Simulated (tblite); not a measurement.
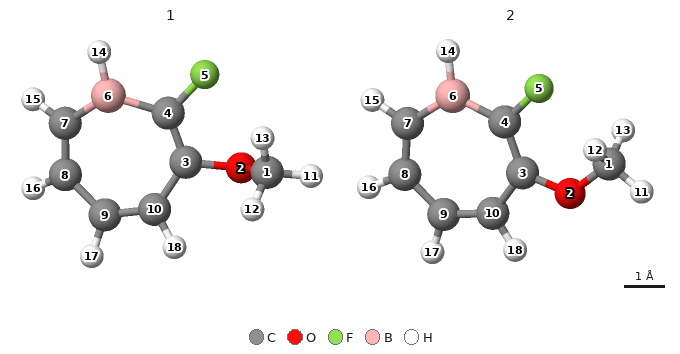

Two geometries of C$_{7}$H$_{8}$BFO, drawn at one scale. One is the start of a relaxation, the other its converged end. A ball-and-stick model, seen at a tilt.

All numbers below come from tblite, GFN2-xTB geometry optimisation, gas phase. 

> Which of the two is the end point?

Structure 2 is the relaxed one. The energy falls by 70.6 kJ/mol in 129 geometry steps. The largest move after the best rigid fit is that of H12, 1.58 Å. By element the largest moves are H 1.58 Å, O 0.88 Å, F 0.73 Å, C 0.36 Å, B 0.14 Å. Some distances before and after: B6–C7 1.585 → 1.521 Å, C8–C9 1.471 → 1.414 Å, C4–B6 1.574 → 1.517 Å, C3–C4 1.329 → 1.378 Å. Among the angles between lasting bonds that change: O2–C3–C4 114.7° → 127.3°, O2–C3–C10 117.9° → 108.4°, O2–C1–H12 106.0° → 111.9°. Groups turn about O2–C3 by about 80°, B6–C7 by about 20°.

Run time: the GFN2-xTB geometry optimisation behind this (18 atoms in its input) took 0.94 s of wall time on one thread of Arm Neoverse V1, with a peak memory of 0.18 GiB. The host was shared, so the time is rough.
